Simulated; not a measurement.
## CSeS (built on the sites of a database entry of CSO), mode at q = (0, -0.5, -0.5) of 25.9i cm⁻¹, pattern of space group no. 7: energy from the parent against largest atomic shift, fitted and tested on a withheld row

System: CSeS (built on the sites of a database entry of CSO), mode at q = (0, -0.5, -0.5) of 25.9i cm⁻¹, pattern of space group no. 7, 2 C, 2 S and 2 Se in the cell. Cell as run: a = 4.480, b = 5.996, c = 6.659 Å, angles 90.0, 90.0, 99.0°, 6 atoms. From the study “What CSeS (built on the sites of a database entry of CSO) distorts into”.

Method: DFT PBEsol, scalar-relativistic, plane waves, PAW. Settings shared by all rows: cutoff 420 eV. How so shallow a well moves with the k mesh was not tested. Each path keeps the symmetry of its pattern, so a lower phase may lie along a pattern not tried. The q mesh stands for a supercell only 9.0 Å across, so branches between the solved wavevectors are rough. The starting cell was built on a prototype and not taken from a measurement, so the phase need not exist.

Computed values, one withheld:

| largest atomic shift (Å) | energy from the parent (meV/atom) |
| --- | --- |
| 0 | 0.000 |
| 0.04 | -0.052 |
| 0.08 | -0.177 |
| 0.14 | -0.285 |
| 0.22 | ? |
| 0.32 | 6.467 |

Q: What energy from the parent should the row at largest atomic shift = 0.22 Å hold? Fit a suitable law to the other rows.

**Law.** Measured from the parent, where it is zero, the energy is expanded in even powers of the amplitude, as for a mode whose two signs are alike. In symbols, E = c2 u² + c4 u⁴ + c6 u⁶, with energy from the parent in meV/atom.

**Fit.** Least squares on 4 rows gives c2 = -34.0906, c4 = 1008.75 and c6 = -577.095.

| largest atomic shift (Å) | computed | fit | computed − fit |
| --- | --- | --- | --- |
| 0.04 | -0.052 | -0.0520 | 0.0000 |
| 0.08 | -0.177 | -0.1770 | 0.0000 |
| 0.14 | -0.285 | -0.2850 | 0.0000 |
| 0.32 | 6.467 | 6.4670 | 0.0000 |

The quadratic term is negative, so the parent is unstable along this mode; the fit's minimum lies at u = 0.131 Å, 0.291 meV/atom down.

**Prediction.** At largest atomic shift = 0.22 Å the law predicts 0.6476 meV/atom. The computed value is 0.647 meV/atom, within one unit of its last digit of the prediction. The row lies between fitted rows, so this is an interpolation.

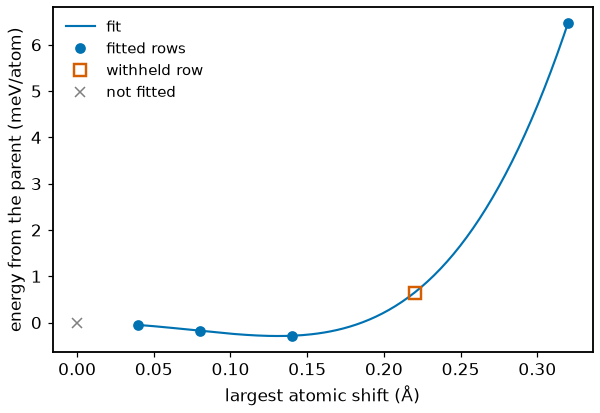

The rows, the fitted law and the withheld row.

Wall times in the study that this comes from, which may hold more runs than are used here (PBEsol, CSeS, cutoff 420 eV), all on 4 threads of Arm Neoverse V1, shared host:

| run | atoms | k-mesh | q-mesh | runs | wall time |
| --- | --- | --- | --- | --- | --- |
| SCF | 3 | 6×6×6 | – | 2 | 2.1 to 2.5 s each |
| cell relaxation | 3 | 6×6×6 | – | 3 | 9.8 to 28 s each |
| DFPT phonons and Raman tensors | 3 | 6×6×6 | – | 1 | 3 min |
| DFPT phonons | 3 | 6×6×6 | 2×2×2 | 1 | 73 s |
| SCF | 6 | 6×4×4 | – | 7 | 5.4 to 7.7 s each |

[Hosts, paths, dates, database ids (printed as entryN), source tags and the programs' standing remarks are cut or masked in the printed files.]
